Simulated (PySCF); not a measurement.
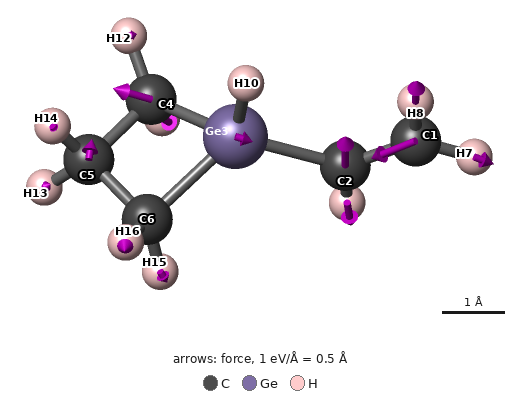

Starting geometry of C₅H₁₀Ge with the computed forces as purple arrows. A ball-and-stick model, seen at a tilt.

The start comes from GFN2-xTB. Its atoms were then displaced at random by about 0.01 Å.

Computed with PBE0-D3(BJ)/def2-SVP geometry optimisation, gas phase (PySCF). 

What follows when this structure is relaxed?

It isn't relaxed: the largest force vector, on a C atom, is 1.95 eV/Å. The final displacements follow the starting forces only in part (cosine between the two patterns 0.36). The energy falls by 0.149 eV in 9 geometry steps. An H atom moves most after the best rigid fit: 0.079 Å. Largest moves by element: H 0.079 Å, C 0.064 Å, Ge 0.016 Å. Near-neighbour distances that change, for instance: C–Ge 1.974 → 1.936 Å, C–H 1.062 → 1.096 Å, C–C 1.569 → 1.548 Å, C–C 1.527 → 1.547 Å. Among the angles between lasting bonds that change: Ge–C–H 113.7° → 109.8°, C–C–H 112.6° → 116.5°, C–C–H 114.0° → 116.6°.

The PBE0-D3(BJ)/def2-SVP geometry optimisation behind this (16 atoms in its input) needed 1.7 min of wall time on one thread of Arm Neoverse V1, with a peak memory of 0.6 GiB. The host was shared, so the time is rough.
